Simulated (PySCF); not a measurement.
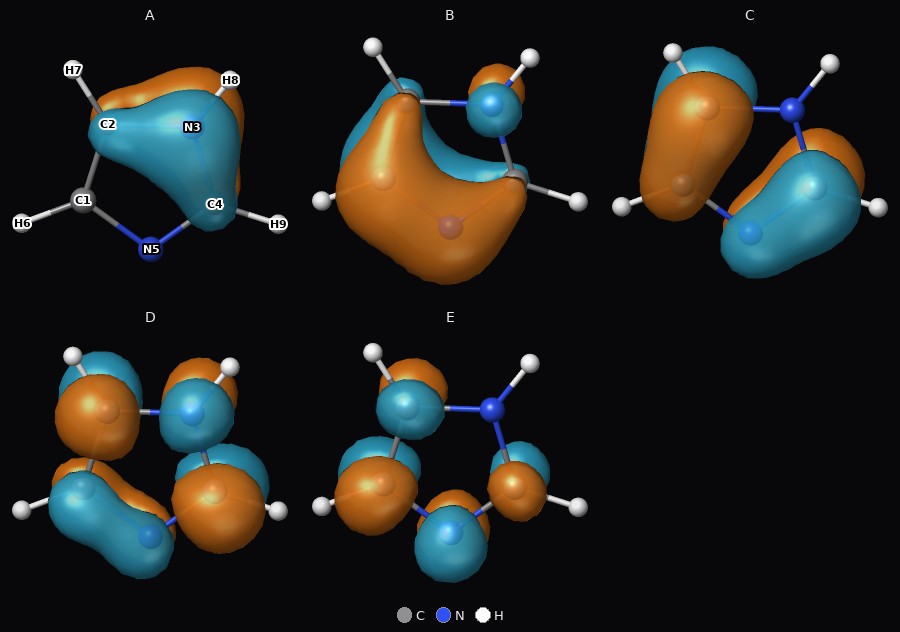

*C₃H₄N₂, SMILES `c1c[nH]cn1`. Natural orbitals of the π active space, CASSCF(6,5), singlet state, in order of falling occupation.*

PySCF calculation, cc-pVDZ basis, gas phase; geometry: GFN2-xTB. No frequency check shows the geometry to be a minimum.

**What are the natural occupation numbers?**

A 1.99, B 1.95, C 1.93, D 0.07, E 0.06.

**How multiconfigurational is the state?**

The leading determinant weighs 0.94; the effective number of unpaired electrons, Σ n²(2−n)², is 0.06; the most occupied of the weakly occupied orbitals holds 0.07 e, as in an ordinary closed-shell π system. The active space lowers the energy by 1.43 eV against Hartree–Fock.

**Where does the lowest triplet lie relative to the singlet, at this geometry and within this active space?**

5.21 eV above it by strongly contracted NEVPT2 (+4.67 eV by CASSCF); a small basis tends to put such gaps a few tenths of an eV too high. This is a vertical energy for π states alone; a state that uses lone pairs or σ orbitals may lie lower.

Time and hardware: the PySCF run behind this (9 atoms in its input) took 23 s on one thread of Arm Neoverse V1. The host was shared, so the time is rough.
